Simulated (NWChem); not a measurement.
**Single-point calculation, with input and output: GeH4**

System: GeH4, multiplicity 3, SMILES [GeH4].
Method: BLYP/def2-TZVP, UKS (NWChem 7.3.0).

The run did not end well. The geometry is that of the parent species in another charge or spin state. The geometry comes from this level: PBE0-D4/def2-TZVP.

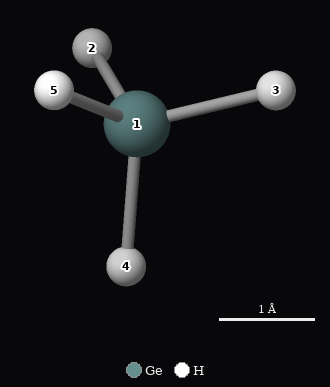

**Figure 1.** The input geometry (ball-and-stick view, seen at an oblique angle; atoms are numbered from 1 in the order of the input). Sticks mark near contacts. Bond lengths as drawn: Ge–H 1.53 Å.

**What the run reported**

- outcome: stopped at the time limit
- basis functions: 72
- hardware: 1 thread of Intel Xeon (Sapphire Rapids), 16 GiB of memory available, shared host
- wall time: 3.3 min
- peak memory: 0.13 GiB

**What went wrong**

The run was cut off by its time limit, so the output is incomplete.

**Input**
```
start geh4
title "GeH4 energy"
memory total 2200 mb
charge 0

geometry units angstroms noautosym nocenter noautoz
 Ge     0.000100     0.000100     0.000000
 H      1.148100    -0.756300     0.680600
 H     -1.238800    -0.030000     0.904200
 H     -0.329200    -0.669100    -1.340600
 H      0.419800     1.455400    -0.244100
end

basis spherical bse
 * library def2-TZVP
end

dft
 xc becke88 lyp
 mult 3
 grid xfine
 convergence energy 1e-08
 iterations 100
 mulliken
end

task dft
```

Run as:
```bash
nwchem geh4.nw > geh4.out
```

**Log**
```
Northwest Computational Chemistry Package (NWChem) 7.3.0
             --------------------------------------------------------

           Job information
           ---------------

    nwchem branch   = 7.3.0
    use scalapack   = T
    input           = geh4.nw
    prefix          = geh4.
    data base       = ./geh4.db
    status          = startup
    nproc           =        1

           Memory information
           ------------------

    heap     =     72089596 doubles =      550.0 Mbytes
    stack    =     72089601 doubles =      550.0 Mbytes
    global   =    144179200 doubles =     1100.0 Mbytes (distinct from heap & stack)
    total    =    288358397 doubles =     2200.0 Mbytes
    verify   = yes
    hardfail = no

           Directory information
           ---------------------

  0 permanent = .
  0 scratch   = .

                                NWChem Input Module
                                -------------------

                                    GeH4 energy
                                    -----------

 Scaling coordinates for geometry "geometry" by  1.889725989
 (inverse scale =  0.529177249)

                             Geometry "geometry" -> ""
                             -------------------------

 Output coordinates in angstroms (scale by  1.889725989 to convert to a.u.)

  No.       Tag          Charge          X              Y              Z
 ---- ---------------- ---------- -------------- -------------- --------------
    1 Ge                  32.0000     0.00010000     0.00010000     0.00000000
    2 H                    1.0000     1.14810000    -0.75630000     0.68060000
    3 H                    1.0000    -1.23880000    -0.03000000     0.90420000
    4 H                    1.0000    -0.32920000    -0.66910000    -1.34060000
    5 H                    1.0000     0.41980000     1.45540000    -0.24410000

      Atomic Mass
      -----------

      Ge                73.921900
      H                  1.007825

 Effective nuclear repulsion energy (a.u.)      45.4204274897

            Nuclear Dipole moment (a.u.)
            ----------------------------
        X                 Y               Z
 ---------------- ---------------- ----------------
     0.0058581506     0.0060471232     0.0001889726

            XYZ format geometry
            -------------------
     5
 geometry
 Ge                    0.00010000     0.00010000     0.00000000
 H                     1.14810000    -0.75630000     0.68060000
 H                    -1.23880000    -0.03000000     0.90420000
 H                    -0.32920000    -0.66910000    -1.34060000
 H                     0.41980000     1.45540000    -0.24410000

 ==============================================================================
                                internuclear distances
 ------------------------------------------------------------------------------
       center one      |      center two      | atomic units |  angstroms
 ------------------------------------------------------------------------------
    2 H                |   1 Ge               |     2.89890  |     1.53403
    3 H                |   1 Ge               |     2.89896  |     1.53407
    4 H                |   1 Ge               |     2.89904  |     1.53410
    5 H                |   1 Ge               |     2.89913  |     1.53415
 ------------------------------------------------------------------------------
                         number of included internuclear distances:          4
 ==============================================================================

 ==============================================================================
                                 internuclear angles
 ------------------------------------------------------------------------------
        center 1       |       center 2       |       center 3       |  degrees
 ------------------------------------------------------------------------------
    2 H                |   1 Ge               |   3 H                |   109.46
    2 H                |   1 Ge               |   4 H                |   109.47
    2 H                |   1 Ge               |   5 H                |   109.49
    3 H                |   1 Ge               |   4 H                |   109.46
    3 H                |   1 Ge               |   5 H                |   109.47
    4 H                |   1 Ge               |   5 H                |   109.48
 ------------------------------------------------------------------------------
                            number of included internuclear angles:          6
 ==============================================================================

 Summary of "ao basis" -> "" (spherical)
 ------------------------------------------------------------------------------
       Tag                 Description            Shells   Functions and Types
 ---------------- ------------------------------  ------  ---------------------
 *                         def2-TZVP                  on all atoms

                                 NWChem DFT Module
                                 -----------------

                                    GeH4 energy

                      Basis "ao basis" -> "ao basis" (spherical)
                      -----
  [basis functions not shown]

 Summary of "ao basis" -> "ao basis" (spherical)
 ------------------------------------------------------------------------------
       Tag                 Description            Shells   Functions and Types
 ---------------- ------------------------------  ------  ---------------------
 Ge                        def2-TZVP                16       48   6s5p4d1f
 H                         def2-TZVP                 4        6   3s1p

 Summary of "ao basis" -> "ao basis" (spherical)
 ------------------------------------------------------------------------------
       Tag                 Description            Shells   Functions and Types
 ---------------- ------------------------------  ------  ---------------------
 Ge                        def2-TZVP                16       48   6s5p4d1f
 H                         def2-TZVP                 4        6   3s1p

  Caching 1-el integrals
  itol2e modified to match energy
  convergence criterion.
  tol_rho modified to match energy
  convergence criterion.

            General Information
            -------------------
          SCF calculation type: DFT
          Wavefunction type:  spin polarized.
          No. of atoms     :     5
          No. of electrons :    36
           Alpha electrons :    19
            Beta electrons :    17
          Charge           :     0
          Spin multiplicity:     3
          Use of symmetry is: off; symmetry adaption is: off
          Maximum number of iterations: 100
          AO basis - number of functions:    72
                     number of shells:    32
          Convergence on energy requested:  1.00D-08
          Convergence on density requested:  1.00D-05
          Convergence on gradient requested:  5.00D-04

              XC Information
              --------------
                    Becke 1988 Exchange Functional  1.000
              Lee-Yang-Parr Correlation Functional  1.000

             Grid Information
             ----------------
          Grid used for XC integration:  xfine
          Radial quadrature: Mura-Knowles
          Angular quadrature: Lebedev.
          Tag              B.-S. Rad. Rad. Pts. Rad. Cut. Ang. Pts.
          ---              ---------- --------- --------- ---------
          Ge                  1.25      160           8.0      1454
          H                   0.35      100          10.0      1202
          Grid pruning is: on
          Number of quadrature shells:   560
          Spatial weights used:  Erf1

          Convergence Information
          -----------------------
          Convergence aids based upon iterative change in
          total energy or number of iterations.
          Levelshifting, if invoked, occurs when the
          HOMO/LUMO gap drops below (HL_TOL):  1.00D-02
          DIIS, if invoked, will attempt to extrapolate
          using up to (NFOCK): 10 stored Fock matrices.

                    Damping( 0%)  Levelshifting(0.5)       DIIS
                  --------------- ------------------- ---------------
          dE  on:    start            ASAP                start
          dE off:    2 iters        100 iters           100 iters

      Screening Tolerance Information
      -------------------------------
          Density screening/tol_rho:  1.00D-11
          AO Gaussian exp screening on grid/accAOfunc:  18
          CD Gaussian exp screening on grid/accCDfunc:  20
          XC Gaussian exp screening on grid/accXCfunc:  20
          Schwarz screening/accCoul:  1.00D-09

      Superposition of Atomic Density Guess
      -------------------------------------

 Sum of atomic energies:       -2077.30529915

      Non-variational initial energy
      ------------------------------

 Total energy =   -2077.572367
 1-e energy   =   -2987.021704
 2-e energy   =     864.028910
 HOMO         =      -0.416641
 LUMO         =       0.091739

   Time after variat. SCF:      0.6

     ---------------------------------------------
      Total Density - Mulliken Population Analysis
     ---------------------------------------------

    Atom       Charge   Shell Charges
 -----------   ------   -------------------------------------------------------
    1 Ge  32    31.42   2.00  2.00  1.17  0.78  0.92  0.44  5.98  4.42  1.58  1.13  0.89  8.89  1.11  0.01  0.06  0.02
    2 H    1     1.27   0.22  0.54  0.50  0.01
    3 H    1     0.87   0.14  0.33  0.39  0.01
    4 H    1     1.19   0.21  0.50  0.48  0.01
    5 H    1     1.26   0.22  0.53  0.50  0.01

     --------------------------------------------
      Spin Density - Mulliken Population Analysis
     --------------------------------------------

    Atom       Charge   Shell Charges
 -----------   ------   -------------------------------------------------------
    1 Ge  32     0.37   0.00  0.00  0.01 -0.02  0.11 -0.16  0.00  0.01 -0.01  0.22  0.18  0.00 -0.00  0.01  0.01  0.01
    2 H    1     0.28   0.01  0.02  0.25  0.00
    3 H    1     0.69   0.10  0.23  0.35  0.00
    4 H    1     0.36   0.03  0.06  0.27  0.00
    5 H    1     0.30   0.02  0.02  0.26  0.00
   Time prior to 1st pass:      0.6

 Grid_pts file          = ./geh4.gridpts.0
 Record size in doubles =  12289        No. of grid_pts per rec  =   3070
 Max. records in memory =    293        Max. recs in file   = *********

 Grid integrated density:      36.000001580751
 Requested integration accuracy:   0.10E-07

           Memory utilization after 1st SCF pass:
           Heap Space remaining (MW):       34.93            34927564
          Stack Space remaining (MW):       72.09            72088820

   convergence    iter        energy       DeltaE   RMS-Dens  Diis-err    time
 ---------------- ----- ----------------- --------- --------- ---------  ------
 d= 0,ls=0.0,diis     1  -2079.0678815361 -2.12D+03  1.06D-01  1.98D-01     3.4
                                                     8.36D-03  1.58D-01
 Grid integrated density:      36.000001703926
 Requested integration accuracy:   0.10E-07
 d= 0,ls=0.0,diis     2  -2078.9536264986  1.14D-01  9.89D-02  2.31D-01     6.1
                                                     8.04D-03  1.20D-01
 Grid integrated density:      36.000001816433
 Requested integration accuracy:   0.10E-07
 d= 0,ls=0.0,diis     3  -2079.0040943290 -5.05D-02  8.31D-02  1.27D-01     8.8
                                                     7.59D-03  8.13D-02
 Grid integrated density:      36.000001647203
 Requested integration accuracy:   0.10E-07
 d= 0,ls=0.5,diis     4  -2079.0788791963 -7.48D-02  3.23D-03  5.49D-02    11.5
                                                     4.88D-04  2.46D-02
 Grid integrated density:      36.000001668950
 Requested integration accuracy:   0.10E-07
 d= 0,ls=0.5,diis     5  -2079.0940634498 -1.52D-02  4.21D-03  3.22D-02    14.2
                                                     3.61D-04  1.37D-02
  Resetting Diis
 d= 0,ls=0.5,diis     6  -2079.1059801710 -1.19D-02  4.86D-03  1.60D-02    17.3
                                                     3.13D-04  6.82D-03
 d= 0,ls=0.5,diis     7  -2079.1137243444 -7.74D-03  6.87D-03  6.94D-03    20.3
                                                     5.57D-04  2.94D-03
 d= 0,ls=0.5,diis     8  -2079.1201266033 -6.40D-03  5.15D-03  1.28D-03    23.2
                                                     2.01D-04  6.07D-04
 d= 0,ls=0.5,diis     9  -2079.1219309562 -1.80D-03  4.43D-03  7.94D-04    26.2
                                                     1.42D-04  2.86D-04
 d= 0,ls=0.5,diis    10  -2079.1233881723 -1.46D-03  3.92D-03  6.51D-04    29.1
                                                     1.41D-04  1.98D-04
 d= 0,ls=0.5,diis    11  -2079.1246847694 -1.30D-03  3.55D-03  5.44D-04    32.1
                                                     1.93D-04  1.28D-04
 d= 0,ls=0.5,diis    12  -2079.1258310639 -1.15D-03  3.25D-03  4.98D-04    35.1
                                                     1.54D-04  7.31D-05
 d= 0,ls=0.5,diis    13  -2079.1268250572 -9.94D-04  2.99D-03  4.91D-04    38.0
                                                     2.16D-04  7.79D-05
 d= 0,ls=0.5,diis    14  -2079.1275897034 -7.65D-04  2.75D-03  6.30D-04    41.0
                                                     1.37D-04  1.98D-04
 d= 0,ls=0.5,diis    15  -2079.1283043458 -7.15D-04  2.57D-03  6.73D-04    44.0
                                                     1.20D-04  2.54D-04
 d= 0,ls=0.5,diis    16  -2079.1289390041 -6.35D-04  2.44D-03  7.10D-04    46.9
                                                     9.95D-05  3.09D-04
 d= 0,ls=0.5,diis    17  -2079.1295318639 -5.93D-04  2.44D-03  7.11D-04    49.9
                                                     7.17D-05  3.47D-04
 d= 0,ls=0.5,diis    18  -2079.1303349304 -8.03D-04  2.29D-03  4.17D-04    52.8
                                                     1.30D-04  1.37D-04
 d= 0,ls=0.5,diis    19  -2079.1306980961 -3.63D-04  2.06D-03  5.81D-04    55.7
                                                     1.26D-04  3.05D-04
 d= 0,ls=0.5,diis    20  -2079.1309539374 -2.56D-04  1.94D-03  7.71D-04    58.7
                                                     7.51D-05  4.85D-04
 d= 0,ls=0.5,diis    21  -2079.1312765025 -3.23D-04  1.91D-03  8.17D-04    61.6
                                                     3.77D-05  5.36D-04
 d= 0,ls=0.5,diis    22  -2079.1317656599 -4.89D-04  1.98D-03  6.32D-04    64.5
                                                     5.96D-05  3.97D-04
 d= 0,ls=0.5,diis    23  -2079.1322322375 -4.67D-04  1.91D-03  4.63D-04    67.4
                                                     5.21D-05  2.95D-04
 d= 0,ls=0.5,diis    24  -2079.1326751172 -4.43D-04  1.76D-03  3.12D-04    70.4
                                                     9.31D-05  1.79D-04
 d= 0,ls=0.5,diis    25  -2079.1328332277 -1.58D-04  1.68D-03  4.39D-04    73.3
                                                     5.38D-05  3.16D-04
 d= 0,ls=0.5,diis    26  -2079.1330573927 -2.24D-04  1.59D-03  4.49D-04    76.2
                                                     4.21D-05  3.30D-04
 d= 0,ls=0.5,diis    27  -2079.1332890459 -2.32D-04  1.52D-03  4.26D-04    79.2
                                                     3.52D-05  3.17D-04
 d= 0,ls=0.5,diis    28  -2079.1335180759 -2.29D-04  1.55D-03  3.87D-04    82.1
                                                     5.15D-05  2.87D-04
 d= 0,ls=0.5,diis    29  -2079.1337525586 -2.34D-04  1.49D-03  3.29D-04    85.1
                                                     4.28D-05  2.46D-04
 d= 0,ls=0.5,diis    30  -2079.1339648532 -2.12D-04  1.43D-03  2.84D-04    88.0
                                                     3.93D-05  2.12D-04
 d= 0,ls=0.5,diis    31  -2079.1341490809 -1.84D-04  1.32D-03  2.54D-04    91.0
                                                     3.65D-05  1.92D-04
 d= 0,ls=0.5,diis    32  -2079.1343213904 -1.72D-04  1.30D-03  2.19D-04    93.9
                                                     4.28D-05  1.65D-04
 d= 0,ls=0.5,diis    33  -2079.1344670434 -1.46D-04  1.23D-03  2.03D-04    96.9
                                                     3.92D-05  1.58D-04
 d= 0,ls=0.5,diis    34  -2079.1345970706 -1.30D-04  1.17D-03  1.91D-04    99.8
                                                     3.94D-05  1.52D-04
 d= 0,ls=0.5,diis    35  -2079.1347144368 -1.17D-04  1.10D-03  1.81D-04   102.7
                                                     4.37D-05  1.47D-04
 d= 0,ls=0.5,diis    36  -2079.1348151617 -1.01D-04  1.08D-03  1.76D-04   105.6
                                                     4.49D-05  1.50D-04
 d= 0,ls=0.5,diis    37  -2079.1349057915 -9.06D-05  1.06D-03  1.75D-04   108.6
                                                     4.19D-05  1.56D-04
 d= 0,ls=0.5,diis    38  -2079.1349927975 -8.70D-05  1.01D-03  1.74D-04   111.5
                                                     3.96D-05  1.56D-04
 d= 0,ls=0.5,diis    39  -2079.1350830881 -9.03D-05  1.01D-03  1.62D-04   114.5
                                                     4.27D-05  1.47D-04
 d= 0,ls=0.5,diis    40  -2079.1351740874 -9.10D-05  9.17D-04  1.48D-04   117.4
                                                     3.65D-05  1.33D-04
 d= 0,ls=0.5,diis    41  -2079.1352630744 -8.90D-05  9.30D-04  1.27D-04   120.3
                                                     4.07D-05  1.13D-04
 d= 0,ls=0.5,diis    42  -2079.1353523009 -8.92D-05  8.90D-04  1.06D-04   123.3
                                                     3.98D-05  8.86D-05
 d= 0,ls=0.5,diis    43  -2079.1354197758 -6.75D-05  8.17D-04  1.04D-04   126.3
                                                     3.50D-05  8.55D-05
 d= 0,ls=0.5,diis    44  -2079.1354815198 -6.17D-05  7.64D-04  9.78D-05   129.2
                                                     3.39D-05  7.90D-05
 d= 0,ls=0.5,diis    45  -2079.1355429761 -6.15D-05  6.64D-04  8.52D-05   132.1
                                                     3.92D-05  6.90D-05
 d= 0,ls=0.5,diis    46  -2079.1356125790 -6.96D-05  6.40D-04  5.63D-05   135.0
                                                     3.45D-05  4.44D-05
 d= 0,ls=0.5,diis    47  -2079.1356659787 -5.34D-05  5.84D-04  4.48D-05   138.0
                                                     3.24D-05  3.34D-05
 d= 0,ls=0.5,diis    48  -2079.1357130156 -4.70D-05  5.43D-04  3.31D-05   140.9
                                                     2.97D-05  2.45D-05
 d= 0,ls=0.5,diis    49  -2079.1357517030 -3.87D-05  5.03D-04  2.77D-05   143.8
                                                     2.87D-05  2.04D-05
 d= 0,ls=0.5,diis    50  -2079.1357875584 -3.59D-05  4.80D-04  2.13D-05   146.7
                                                     2.69D-05  1.60D-05
 d= 0,ls=0.5,diis    51  -2079.1358182270 -3.07D-05  4.49D-04  1.85D-05   149.7
                                                     2.61D-05  1.38D-05
 d= 0,ls=0.5,diis    52  -2079.1358470041 -2.88D-05  4.54D-04  1.49D-05   152.6
                                                     2.55D-05  1.16D-05
 d= 0,ls=0.5,diis    53  -2079.1358714243 -2.44D-05  4.43D-04  1.57D-05   155.6
                                                     2.59D-05  1.21D-05
 d= 0,ls=0.5,diis    54  -2079.1358937585 -2.23D-05  4.51D-04  1.73D-05   158.5
                                                     2.96D-05  1.32D-05
 d= 0,ls=0.5,diis    55  -2079.1359123032 -1.85D-05  4.32D-04  2.40D-05   161.4
                                                     2.68D-05  1.72D-05
 d= 0,ls=0.5,diis    56  -2079.1359319709 -1.97D-05  4.22D-04  2.62D-05   164.3
                                                     2.68D-05  1.87D-05
 d= 0,ls=0.5,diis    57  -2079.1359510992 -1.91D-05  4.13D-04  2.82D-05   167.3
                                                     2.68D-05  1.98D-05
 d= 0,ls=0.5,diis    58  -2079.1359693058 -1.82D-05  3.88D-04  3.04D-05   170.2
                                                     2.56D-05  2.10D-05
 d= 0,ls=0.5,diis    59  -2079.1359886064 -1.93D-05  3.83D-04  2.89D-05   173.1
                                                     2.53D-05  2.02D-05
 d= 0,ls=0.5,diis    60  -2079.1360057144 -1.71D-05  3.61D-04  3.00D-05   176.1
                                                     2.43D-05  2.03D-05
 d= 0,ls=0.5,diis    61  -2079.1360232730 -1.76D-05  3.73D-04  2.83D-05   179.0
                                                     2.59D-05  1.93D-05
 d= 0,ls=0.5,diis    62  -2079.1360364267 -1.32D-05  3.46D-04  3.43D-05   182.0
                                                     2.38D-05  2.10D-05
 d= 0,ls=0.5,diis    63  -2079.1360529290 -1.65D-05  3.28D-04  3.19D-05   184.9
                                                     2.32D-05  1.94D-05
 d= 0,ls=0.5,diis    64  -2079.1360698883 -1.70D-05  3.16D-04  2.79D-05   187.8
                                                     2.28D-05  1.72D-05
 d= 0,ls=0.5,diis    65  -2079.1360835840 -1.37D-05  3.09D-04  2.74D-05   190.7
                                                     2.23D-05  1.68D-05
 d= 0,ls=0.5,diis    66  -2079.1360963629 -1.28D-05  3.11D-04  2.72D-05   193.7
                                                     2.28D-05  1.66D-05
```
